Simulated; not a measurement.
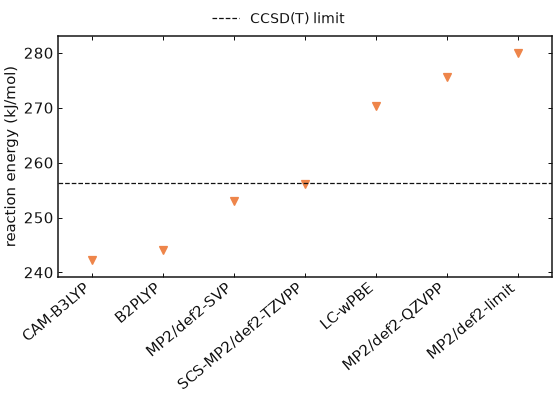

Electronic reaction energy of SiH₃SeBr ([SeH][SiH2]Br) → H₂Se ([SeH2]) + SiHBr ([SiH]Br) [singlet] (SMILES in brackets) at several levels (functionals in def2-TZVPP unless a basis is named), isolated molecules at PBE0-D4 triple-zeta geometries, minima by their frequencies, no zero-point or thermal terms. The line is frozen-core CCSD(T) at the basis limit (MP2 extrapolated from triple and quadruple zeta, plus CCSD(T) less MP2 in a smaller set). B2PLYP holds a correlation term that converges slowly with the basis, so part of the distance to the limit is basis error. No dispersion term is added to B2PLYP. The distance of MP2/def2-SVP, SCS-MP2/def2-TZVPP and MP2/def2-QZVPP to the limit includes basis error. The limit lies 10.7 kJ/mol from CCSD(T)/def2-TZVPP, so the line itself is uncertain by a part of that.

Q: Which level comes closest to the line (CCSD(T) limit), and which misses most?

A: Closest SCS-MP2/def2-TZVPP (256.0 kJ/mol), against 256.2 kJ/mol; farthest MP2/def2-limit (280.0 kJ/mol).

Q: What range do the values span, the line included?

A: From 242.2 kJ/mol (CAM-B3LYP) to 280.0 kJ/mol (MP2/def2-limit).

Caveats: no scalar relativity up to krypton; outer-core shells are correlated without core-valence functions, which makes the correlated values less sure.
